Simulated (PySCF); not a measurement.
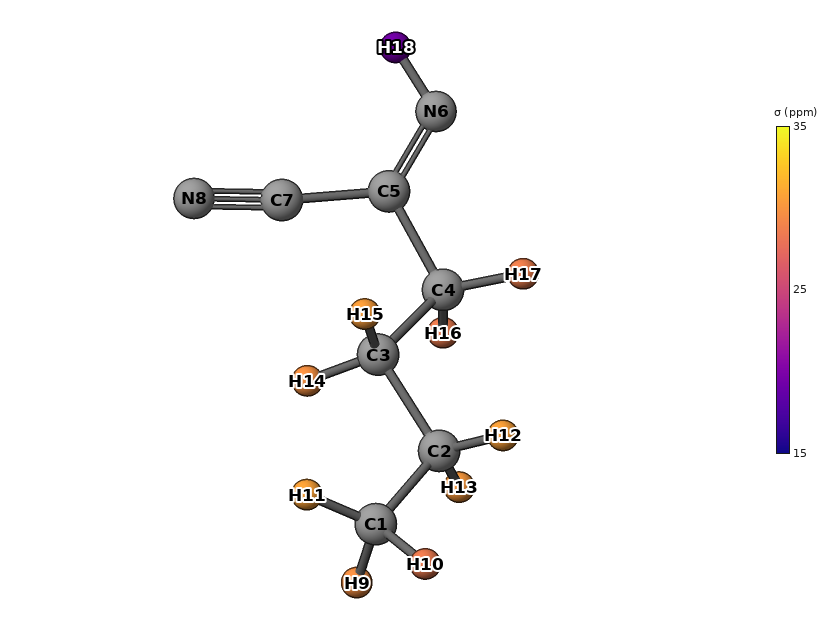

Atoms are coloured by their isotropic NMR shieldings (H only, the others grey). Geometry: a frame of a GFN2-xTB molecular-dynamics simulation, not a minimum. Method: GIAO PBE0/pcSseg-1 NMR shielding, non-relativistic, gas phase (PySCF 2.14.0).

Give the isotropic NMR shieldings of the H atoms atom by atom.

```csv
atom,σ (ppm)
H9,29.76
H10,28.54
H11,30.76
H12,30.66
H13,30.29
H14,29.84
H15,30.50
H16,28.67
H17,28.75
H18,19.49
```

Timing: the PBE0/pcSseg-1 NMR shielding run behind this (18 atoms in its input) took 22 s (wall time) on one thread of Intel Xeon Platinum 8488C, with a peak memory of 0.88 GiB. The host was shared with other jobs.
